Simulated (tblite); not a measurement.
**Run report: Si4AsH11, geometry relaxation**

System: Si4AsH11, SMILES [SiH3][Si]([SiH3])([SiH3])[AsH2].
Method: GFN2-xTB geometry optimisation, gas phase (tblite 0.8.0).

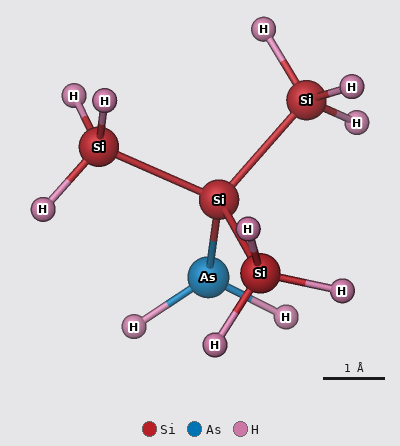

Fig. 1: The input geometry (ball-and-stick view, seen at a tilt).

Input:
```
{"job": {"kind": "relax", "xc": "GFN2-xTB", "basis": "xTB"}, "charge": 0, "multiplicity": 1}
Si     0.952733     2.477049     0.433164
Si     0.171950     0.694991     1.535138
Si    -2.051967     0.867875     1.718360
Si     1.077632     0.622432     3.556875
As     0.680861    -1.214448     0.367224
H     -0.105902     3.067103    -0.300413
H      1.445380     3.426186     1.363974
H      1.979293     2.045583    -0.441164
H     -2.546323    -0.286401     2.352007
H     -2.372332     2.037300     2.495619
H     -2.631355     0.989378     0.415510
H      0.809399    -0.643088     4.127103
H      0.491880     1.646152     4.352614
H      2.462275     0.831358     3.460651
H      2.165766    -1.450333     0.179835
H     -0.152796    -2.407658     0.683664
```

The first line tells a small driver script what to run in tblite; the rest is the geometry in Å.

Launched with:
```bash
OMP_NUM_THREADS=1 python <driver script> task.json out
```

What the program printed:
```
step      E/eV     max force
  0    -402.20658    3.145
  1    -402.52964    2.984
  2    -403.21189    1.999
  3    -403.50127    1.076
  4    -403.57944    1.023
  5    -403.75210    0.638
  6    -403.81994    0.576
  7    -403.84694    0.513
  8    -403.87688    0.529
  9    -403.89838    0.329
 10    -403.91110    0.347
 11    -403.92056    0.283
 12    -403.92842    0.282
 13    -403.93697    0.295
 14    -403.94870    0.317
 15    -403.95991    0.273
 16    -403.96569    0.169
 17    -403.96813    0.100
 18    -403.96967    0.104
 19    -403.97121    0.115
 20    -403.97309    0.118
 21    -403.97500    0.128
 22    -403.97677    0.116
 23    -403.97844    0.115
 24    -403.97993    0.121
 25    -403.98112    0.096
 26    -403.98229    0.145
 27    -403.98400    0.192
 28    -403.98714    0.229
 29    -403.99259    0.267
 30    -403.99951    0.295
 31    -404.00524    0.210
 32    -404.00785    0.075
 33    -404.00844    0.060
 34    -404.00914    0.085
 35    -404.01021    0.113
 36    -404.01145    0.105
 37    -404.01230    0.064
 38    -404.01269    0.038
 39    -404.01289    0.037
 40    -404.01312    0.049
 41    -404.01351    0.056
 42    -404.01399    0.066
 43    -404.01439    0.050
 44    -404.01458    0.029
 45    -404.01465    0.019
 46    -404.01469    0.017
 47    -404.01472    0.017
 48    -404.01475    0.017
 49    -404.01479    0.021
 50    -404.01484    0.021
 51    -404.01491    0.024
 52    -404.01498    0.024
 53    -404.01504    0.018
 54    -404.01509    0.020
 55    -404.01515    0.024
 56    -404.01524    0.033
 57    -404.01538    0.041
 58    -404.01554    0.034
 59    -404.01565    0.020
 60    -404.01570    0.013
 61    -404.01573    0.015
 62    -404.01577    0.016
 63    -404.01583    0.025
 64    -404.01593    0.033
 65    -404.01606    0.031
 66    -404.01616    0.026
 67    -404.01622    0.019
 68    -404.01625    0.011
 69    -404.01627    0.013
 70    -404.01629    0.011
 71    -404.01631    0.010
 72    -404.01633    0.012
 73    -404.01635    0.014
 74    -404.01637    0.013
 75    -404.01638    0.011
 76    -404.01640    0.011
 77    -404.01641    0.014
 78    -404.01644    0.018
 79    -404.01647    0.021
 80    -404.01651    0.026
 81    -404.01657    0.031
 82    -404.01664    0.030
 83    -404.01673    0.030
 84    -404.01683    0.027
 85    -404.01692    0.027
 86    -404.01699    0.021
 87    -404.01705    0.018
 88    -404.01710    0.016
 89    -404.01713    0.013
 90    -404.01716    0.012
 91    -404.01718    0.011
 92    -404.01719    0.011
 93    -404.01721    0.012
 94    -404.01724    0.018
 95    -404.01727    0.019
 96    -404.01729    0.014
 97    -404.01730    0.009
 98    -404.01731    0.006
```

Trajectory as extended XYZ (Å, eV, eV/Å), 14 of the 26 frames kept, from step=0 to step=98:
```
16
Properties=species:S:1:pos:R:3:forces:R:3 step=0 energy=-402.20658
Si    0.9527    2.4770    0.4332    0.0790   0.0330  -0.2490
Si    0.1719    0.6950    1.5351    0.2540  -1.0290  -0.1350
Si   -2.0520    0.8679    1.7184   -0.3010   0.5210  -0.2690
Si    1.0776    0.6224    3.5569   -0.1960   0.2260   0.6840
As    0.6809   -1.2144    0.3672   -0.7080   0.7810  -2.9630
H    -0.1059    3.0671   -0.3004   -0.6460   0.5470  -0.6210
H     1.4454    3.4262    1.3640    0.4240   0.7370   0.5430
H     1.9793    2.0456   -0.4412    0.8030  -0.1170  -0.7010
H    -2.5463   -0.2864    2.3520   -0.6400  -0.9830   0.5920
H    -2.3723    2.0373    2.4956   -0.2290   0.3180   0.2430
H    -2.6314    0.9894    0.4155   -0.4250   0.0590  -0.5400
H     0.8094   -0.6431    4.1271   -0.0950  -0.9590   0.6380
H     0.4919    1.6462    4.3526   -0.2240   0.5580   0.7070
H     2.4623    0.8314    3.4607    1.4020   0.1460   0.0990
H     2.1658   -1.4503    0.1798   -0.2710  -0.5450   1.0620
H    -0.1528   -2.4077    0.6837    0.7720  -0.2920   0.9100
16
Properties=species:S:1:pos:R:3:forces:R:3 step=8 energy=-403.87688
Si    0.9726    2.4909    0.3927    0.0040  -0.0540   0.0160
Si    0.2025    0.5864    1.4780    0.0060  -0.1870  -0.1180
Si   -2.1007    0.8448    1.7042    0.0580  -0.0920  -0.0100
Si    1.1194    0.5926    3.6393   -0.0620  -0.1460  -0.2770
As    0.5892   -1.2371   -0.1097   -0.1470   0.5080  -0.0030
H    -0.0929    3.1355   -0.3663    0.0010   0.0970  -0.1180
H     1.4849    3.4815    1.3356    0.0580   0.0690  -0.0180
H     2.0482    2.1159   -0.5185    0.1270   0.1100  -0.1460
H    -2.6673   -0.3205    2.3838   -0.1510   0.0060  -0.0160
H    -2.4299    2.0306    2.4951   -0.0490  -0.0210  -0.0020
H    -2.7286    0.9960    0.3936   -0.1460  -0.0220  -0.0090
H     0.8488   -0.6988    4.2696    0.1020   0.0050   0.1660
H     0.5194    1.6556    4.4506    0.0550  -0.0710   0.0160
H     2.5601    0.8298    3.5566    0.0550  -0.0450   0.1470
H     1.9587   -1.5098    0.3940    0.2600   0.0320   0.1020
H     0.0921   -2.2897    0.8016   -0.1690  -0.1880   0.2690
16
Properties=species:S:1:pos:R:3:forces:R:3 step=16 energy=-403.96569
Si    1.0014    2.5093    0.3460   -0.0330  -0.0880   0.0540
Si    0.1906    0.5862    1.4532   -0.0200   0.1440  -0.0120
Si   -2.1401    0.8055    1.6890    0.0710   0.0430  -0.0250
Si    1.1431    0.5189    3.6085   -0.0700   0.0190  -0.0410
As    0.5806   -1.2109   -0.0785    0.0040   0.0550   0.0130
H    -0.0510    3.1769   -0.4261    0.0350   0.0040  -0.0210
H     1.5127    3.4967    1.2999    0.0080  -0.0010  -0.0260
H     2.0957    2.2091   -0.5875   -0.0210   0.0180   0.0080
H    -2.7747   -0.3247    2.3707   -0.0190  -0.0390  -0.0120
H    -2.4486    1.9970    2.4819   -0.0150  -0.0050   0.0050
H    -2.8233    0.9724    0.4021   -0.0170  -0.0340   0.0050
H     0.9203   -0.7082    4.3697    0.0060  -0.1340  -0.0180
H     0.5563    1.5826    4.4214   -0.0800   0.0780   0.0250
H     2.5789    0.7805    3.6381    0.1470  -0.0550  -0.0610
H     1.9751   -1.4429    0.4357   -0.0310  -0.0010   0.0390
H     0.0596   -2.2450    0.8761    0.0330  -0.0040   0.0690
16
Properties=species:S:1:pos:R:3:forces:R:3 step=24 energy=-403.97993
Si    1.0045    2.5140    0.3391   -0.0110  -0.0230   0.0280
Si    0.1841    0.6174    1.4672   -0.0090   0.0430   0.0080
Si   -2.1486    0.8061    1.6833    0.0270   0.0170  -0.0100
Si    1.1502    0.5101    3.6170   -0.0580  -0.0160  -0.1050
As    0.5728   -1.1874   -0.0416    0.0280  -0.0460  -0.0160
H    -0.0262    3.1872   -0.4521   -0.0370   0.0250  -0.0190
H     1.5244    3.5023    1.2836    0.0120   0.0410   0.0200
H     2.0966    2.2274   -0.5965    0.0320  -0.0450  -0.0100
H    -2.7861   -0.3324    2.3487    0.0140  -0.0470   0.0310
H    -2.4654    1.9899    2.4826   -0.0390   0.0170   0.0060
H    -2.8491    0.9488    0.4040    0.0090   0.0170  -0.0300
H     0.9409   -0.7455    4.3420   -0.0350  -0.0290  -0.0150
H     0.5392    1.5792    4.4119    0.0470  -0.0180   0.0500
H     2.5986    0.7251    3.6120    0.0330   0.0210  -0.0130
H     1.9673   -1.4202    0.4705   -0.0030   0.0340   0.0180
H     0.0733   -2.2187    0.9284   -0.0090   0.0110   0.0550
16
Properties=species:S:1:pos:R:3:forces:R:3 step=32 energy=-404.00785
Si    1.0186    2.5685    0.3190   -0.0060  -0.0350  -0.0270
Si    0.1376    0.7097    1.4424    0.0130  -0.0390   0.0510
Si   -2.1902    0.8175    1.6767   -0.0010   0.0380  -0.0380
Si    1.1458    0.4623    3.5473   -0.0120   0.0410   0.0620
As    0.5680   -1.1938    0.0688   -0.0170  -0.0170   0.0080
H     0.0091    3.2302   -0.5111    0.0160   0.0370  -0.0010
H     1.5554    3.5673    1.2465   -0.0100   0.0000  -0.0380
H     2.1105    2.1800   -0.5834    0.0040   0.0290   0.0130
H    -2.7334   -0.3825    2.3215   -0.0150   0.0180   0.0190
H    -2.5910    1.9779    2.4770   -0.0230  -0.0500  -0.0160
H    -2.8670    0.9262    0.3797   -0.0210   0.0130   0.0120
H     0.9129   -0.8394    4.1812   -0.0390  -0.0090  -0.0240
H     0.6270    1.4830    4.4647    0.0400  -0.0350   0.0180
H     2.6025    0.6163    3.5017    0.0260   0.0200  -0.0160
H     1.9659   -1.3015    0.6064    0.0340  -0.0100  -0.0080
H     0.1048   -2.1181    1.1618    0.0090  -0.0010  -0.0150
16
Properties=species:S:1:pos:R:3:forces:R:3 step=40 energy=-404.01312
Si    1.0150    2.5667    0.3090    0.0160   0.0050  -0.0160
Si    0.1344    0.7167    1.4521   -0.0060   0.0120   0.0020
Si   -2.1978    0.8201    1.6653   -0.0140   0.0340  -0.0070
Si    1.1524    0.4590    3.5524   -0.0320   0.0340   0.0150
As    0.5709   -1.1981    0.0932   -0.0270  -0.0020   0.0060
H     0.0239    3.2529   -0.5233   -0.0050  -0.0100  -0.0150
H     1.5544    3.5762    1.2215    0.0020   0.0050   0.0180
H     2.1190    2.1835   -0.5808   -0.0130   0.0010  -0.0040
H    -2.7310   -0.3777    2.3211   -0.0180  -0.0220  -0.0030
H    -2.6283    1.9629    2.4733    0.0030   0.0000  -0.0110
H    -2.8847    0.9293    0.3731    0.0060  -0.0050   0.0150
H     0.8900   -0.8583    4.1427    0.0070   0.0080  -0.0050
H     0.6599    1.4615    4.5018    0.0300  -0.0240   0.0120
H     2.6095    0.6054    3.4776    0.0060  -0.0100   0.0090
H     1.9744   -1.2875    0.6209    0.0180  -0.0190   0.0020
H     0.1145   -2.1090    1.2004    0.0280  -0.0060  -0.0190
16
Properties=species:S:1:pos:R:3:forces:R:3 step=48 energy=-404.01475
Si    1.0160    2.5706    0.3033    0.0000  -0.0020  -0.0030
Si    0.1289    0.7271    1.4562    0.0150  -0.0090  -0.0010
Si   -2.2052    0.8234    1.6642   -0.0060   0.0090  -0.0030
Si    1.1504    0.4656    3.5559   -0.0030   0.0020   0.0080
As    0.5703   -1.1962    0.1031    0.0060   0.0060   0.0000
H     0.0277    3.2535   -0.5360   -0.0010  -0.0090  -0.0010
H     1.5531    3.5795    1.2196   -0.0030  -0.0020  -0.0030
H     2.1191    2.1845   -0.5862   -0.0080  -0.0010   0.0060
H    -2.7384   -0.3787    2.3141   -0.0070  -0.0080   0.0010
H    -2.6422    1.9648    2.4696    0.0010   0.0050   0.0000
H    -2.8912    0.9292    0.3722    0.0050   0.0010  -0.0040
H     0.8844   -0.8593    4.1269   -0.0010  -0.0020   0.0030
H     0.6846    1.4510    4.5346    0.0060  -0.0040   0.0000
H     2.6091    0.5960    3.4750    0.0030  -0.0030   0.0000
H     1.9796   -1.2920    0.6201   -0.0060   0.0130  -0.0060
H     0.1304   -2.1155    1.2077    0.0000   0.0000   0.0030
16
Properties=species:S:1:pos:R:3:forces:R:3 step=52 energy=-404.01498
Si    1.0136    2.5690    0.3039   -0.0020  -0.0080   0.0020
Si    0.1288    0.7256    1.4594    0.0040   0.0090   0.0010
Si   -2.2059    0.8254    1.6643    0.0040  -0.0070  -0.0010
Si    1.1510    0.4660    3.5595    0.0010  -0.0080  -0.0020
As    0.5708   -1.1948    0.1034   -0.0220   0.0000   0.0110
H     0.0269    3.2469   -0.5405   -0.0110  -0.0010   0.0030
H     1.5514    3.5796    1.2177   -0.0070   0.0020  -0.0030
H     2.1156    2.1835   -0.5857    0.0090  -0.0090  -0.0010
H    -2.7431   -0.3781    2.3089   -0.0040   0.0010   0.0070
H    -2.6433    1.9682    2.4673    0.0000   0.0030   0.0030
H    -2.8881    0.9298    0.3710    0.0000   0.0080  -0.0170
H     0.8827   -0.8602    4.1259   -0.0020  -0.0040   0.0070
H     0.6927    1.4490    4.5438    0.0010   0.0000  -0.0030
H     2.6099    0.5918    3.4749    0.0050  -0.0010   0.0000
H     1.9805   -1.2830    0.6163    0.0080   0.0020   0.0040
H     0.1331   -2.1154    1.2101    0.0160   0.0110  -0.0130
16
Properties=species:S:1:pos:R:3:forces:R:3 step=60 energy=-404.01570
Si    1.0069    2.5612    0.3024   -0.0010  -0.0010   0.0070
Si    0.1257    0.7286    1.4752    0.0070  -0.0010  -0.0010
Si   -2.2092    0.8287    1.6607    0.0010   0.0060   0.0020
Si    1.1569    0.4588    3.5700   -0.0080   0.0020   0.0010
As    0.5646   -1.1803    0.1078    0.0030  -0.0110  -0.0030
H     0.0132    3.2226   -0.5472    0.0010   0.0010  -0.0010
H     1.5371    3.5825    1.2080    0.0000   0.0110  -0.0050
H     2.1122    2.1697   -0.5817   -0.0030  -0.0010   0.0060
H    -2.7614   -0.3708    2.3002   -0.0030   0.0040   0.0010
H    -2.6436    1.9752    2.4597   -0.0120   0.0030   0.0030
H    -2.8721    0.9399    0.3570   -0.0010   0.0030   0.0000
H     0.8780   -0.8666    4.1345    0.0050   0.0030   0.0030
H     0.7152    1.4430    4.5611   -0.0010  -0.0040  -0.0100
H     2.6162    0.5749    3.4748    0.0000  -0.0080   0.0000
H     1.9817   -1.2527    0.6034    0.0090  -0.0040  -0.0060
H     0.1551   -2.1113    1.2143    0.0040  -0.0040   0.0030
16
Properties=species:S:1:pos:R:3:forces:R:3 step=68 energy=-404.01625
Si    1.0005    2.5586    0.3066    0.0000   0.0000   0.0000
Si    0.1248    0.7274    1.4849   -0.0040  -0.0080  -0.0010
Si   -2.2119    0.8380    1.6606   -0.0030   0.0030   0.0020
Si    1.1600    0.4511    3.5758   -0.0080   0.0000   0.0050
As    0.5653   -1.1782    0.1102    0.0040  -0.0010  -0.0020
H     0.0035    3.2040   -0.5513   -0.0030   0.0020  -0.0070
H     1.5248    3.5980    1.1944    0.0020   0.0030   0.0040
H     2.1068    2.1579   -0.5719    0.0020   0.0050   0.0020
H    -2.7782   -0.3579    2.2942    0.0020  -0.0040   0.0000
H    -2.6568    1.9831    2.4567    0.0030   0.0020  -0.0040
H    -2.8594    0.9522    0.3490    0.0000   0.0030   0.0060
H     0.8795   -0.8705    4.1472   -0.0090  -0.0040   0.0020
H     0.7268    1.4408    4.5652    0.0050  -0.0030  -0.0090
H     2.6196    0.5519    3.4744    0.0080   0.0050  -0.0010
H     1.9914   -1.2376    0.5842   -0.0070  -0.0010  -0.0010
H     0.1797   -2.1153    1.2200    0.0080  -0.0030   0.0050
16
Properties=species:S:1:pos:R:3:forces:R:3 step=76 energy=-404.01640
Si    0.9976    2.5585    0.3078    0.0030  -0.0010  -0.0030
Si    0.1236    0.7259    1.4870    0.0000  -0.0070  -0.0050
Si   -2.2131    0.8403    1.6619    0.0000   0.0030  -0.0030
Si    1.1607    0.4465    3.5768   -0.0080   0.0070  -0.0020
As    0.5644   -1.1800    0.1110   -0.0010  -0.0010   0.0080
H     0.0021    3.1995   -0.5555   -0.0020   0.0010  -0.0010
H     1.5208    3.6020    1.1919   -0.0050   0.0000   0.0060
H     2.1068    2.1589   -0.5675    0.0040   0.0000  -0.0010
H    -2.7818   -0.3563    2.2920    0.0000   0.0010   0.0030
H    -2.6583    1.9877    2.4545    0.0050  -0.0030   0.0030
H    -2.8580    0.9576    0.3496   -0.0020   0.0000   0.0000
H     0.8743   -0.8731    4.1506   -0.0010   0.0010   0.0000
H     0.7323    1.4406    4.5633    0.0000   0.0000  -0.0010
H     2.6204    0.5472    3.4734    0.0040  -0.0050   0.0000
H     1.9924   -1.2334    0.5786    0.0040   0.0050  -0.0050
H     0.1925   -2.1183    1.2249   -0.0020  -0.0010   0.0010
16
Properties=species:S:1:pos:R:3:forces:R:3 step=84 energy=-404.01683
Si    0.9936    2.5555    0.3075    0.0020   0.0040  -0.0050
Si    0.1217    0.7181    1.4831    0.0000   0.0020   0.0010
Si   -2.2139    0.8465    1.6614   -0.0020   0.0050  -0.0060
Si    1.1573    0.4412    3.5741   -0.0030  -0.0030  -0.0240
As    0.5597   -1.1947    0.1175    0.0200  -0.0040  -0.0010
H    -0.0003    3.1866   -0.5668    0.0130  -0.0100   0.0070
H     1.4927    3.6052    1.1996   -0.0070  -0.0120  -0.0060
H     2.1186    2.1691   -0.5545   -0.0080   0.0040   0.0080
H    -2.7889   -0.3469    2.2923   -0.0030   0.0050  -0.0010
H    -2.6435    1.9972    2.4585    0.0020  -0.0090   0.0010
H    -2.8640    0.9738    0.3519    0.0040  -0.0040   0.0120
H     0.8541   -0.8701    4.1572   -0.0020  -0.0070   0.0030
H     0.7410    1.4470    4.5516   -0.0070   0.0190   0.0190
H     2.6180    0.5228    3.4703    0.0060  -0.0050   0.0000
H     2.0015   -1.2146    0.5504   -0.0250  -0.0060  -0.0040
H     0.2289   -2.1331    1.2459    0.0110   0.0200  -0.0030
16
Properties=species:S:1:pos:R:3:forces:R:3 step=92 energy=-404.01719
Si    0.9880    2.5492    0.3084    0.0040   0.0050  -0.0070
Si    0.1197    0.7102    1.4811    0.0020   0.0060   0.0100
Si   -2.2139    0.8536    1.6611   -0.0080   0.0030   0.0000
Si    1.1542    0.4369    3.5732   -0.0030   0.0010  -0.0030
As    0.5568   -1.2048    0.1195    0.0010  -0.0020  -0.0040
H    -0.0027    3.1659   -0.5784    0.0040  -0.0040  -0.0020
H     1.4619    3.6067    1.2040    0.0000  -0.0030   0.0000
H     2.1271    2.1756   -0.5395   -0.0010   0.0000   0.0050
H    -2.8011   -0.3340    2.2903   -0.0040  -0.0050   0.0030
H    -2.6312    2.0056    2.4624    0.0000  -0.0040   0.0000
H    -2.8653    0.9895    0.3535    0.0020  -0.0020   0.0050
H     0.8342   -0.8670    4.1647   -0.0050  -0.0030   0.0020
H     0.7540    1.4544    4.5474    0.0010   0.0010  -0.0030
H     2.6161    0.4944    3.4676    0.0030   0.0000  -0.0010
H     2.0056   -1.1960    0.5204    0.0080  -0.0010  -0.0050
H     0.2730   -2.1367    1.2646   -0.0050   0.0070   0.0000
16
Properties=species:S:1:pos:R:3:forces:R:3 step=98 energy=-404.01731
Si    0.9881    2.5484    0.3075    0.0000   0.0010   0.0010
Si    0.1192    0.7099    1.4804   -0.0010   0.0000  -0.0020
Si   -2.2155    0.8534    1.6628    0.0030  -0.0030   0.0010
Si    1.1528    0.4353    3.5719    0.0050  -0.0010   0.0030
As    0.5581   -1.2058    0.1190   -0.0020   0.0030   0.0000
H    -0.0005    3.1606   -0.5843    0.0020   0.0000  -0.0030
H     1.4550    3.6057    1.2066    0.0000   0.0040  -0.0010
H     2.1321    2.1784   -0.5349    0.0030  -0.0020   0.0020
H    -2.8056   -0.3332    2.2918    0.0010  -0.0020   0.0010
H    -2.6287    2.0059    2.4654   -0.0020  -0.0010   0.0020
H    -2.8678    0.9917    0.3563    0.0000  -0.0010   0.0010
H     0.8268   -0.8658    4.1671   -0.0010   0.0030  -0.0010
H     0.7569    1.4573    4.5430   -0.0010   0.0040   0.0010
H     2.6153    0.4878    3.4670   -0.0030  -0.0030  -0.0010
H     2.0100   -1.1943    0.5105   -0.0030   0.0020   0.0010
H     0.2802   -2.1319    1.2700    0.0000  -0.0030  -0.0030
```

Key numbers:

```tsv
quantity	value
outcome	converged
total energy	−404.0173 eV
hardware	1 CPU thread, shared host
wall time	2.4 s
peak memory	0.18 GiB
```

Hardware used: one thread of Arm Neoverse V2. The machine was shared with other jobs.
